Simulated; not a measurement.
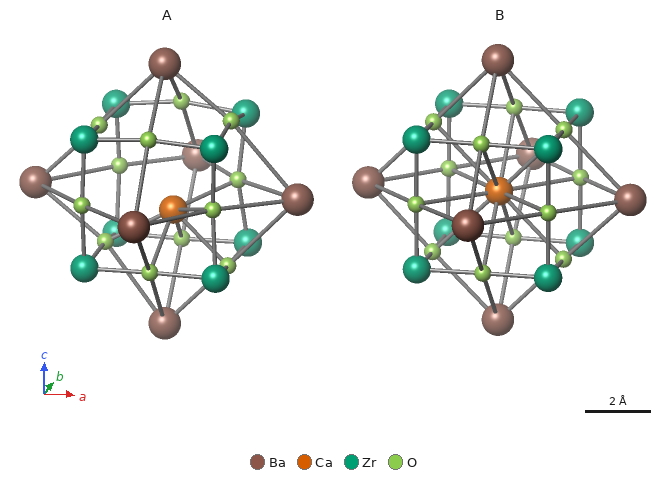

Two geometries of a defect cell of composition Ba7CaZr8O24 (cell charge −1), drawn at one scale. One is the start of a relaxation, the other its converged end. Style: ball-and-stick. Shown: the atoms within 5.0 Å of the atom that moves most (axes of the cell of the calculation (origin shifted)), slightly off an axis.

Theory: DFT, PBEsol, PAW, plane waves. Settings: plane-wave cutoff 420 eV; k-point mesh 1 × 1 × 1; mesh shifted by (0.25, 0.25, 0.25); collinear spin; atoms relaxed in a fixed cell; force threshold 0.03 eV/Å; at most 80 steps.

Q: Which geometry has the lower energy?

A: Structure A is the relaxed one. The Ca atom moves most: 0.61 Å roughly along [1 0 −2]. By element the largest moves are Ca 0.61 Å, O 0.41 Å, Ba 0.12 Å, Zr 0.07 Å. The cell doesn't change. Some distances before and after: Ca–O 2.945 → 3.609 Å, Ca–O 3.024 → 3.557 Å, Ca–O 2.958 → 3.486 Å, Ca–O 2.990 → 3.509 Å. Among the angles between lasting bonds that change: O–Ca–O 120.5° → 140.8°, O–Ca–O 121.0° → 139.8°, O–Ca–O 91.0° → 107.8°. Over 11 geometry steps the energy falls by 0.727 eV per cell of the calculation. The largest force component goes from 1.1 to 0.018 eV/Å. Cost: 9.9 s on 1 × NVIDIA GB200 with 8 threads of Arm Neoverse-V2, peak memory 1.8 GiB.

Limits of the set-up: the periodic images lie only 8.4 Å apart, so the values are limited by the cell's size; the cell is charged, on a uniform background, and energies carry no finite-size correction.
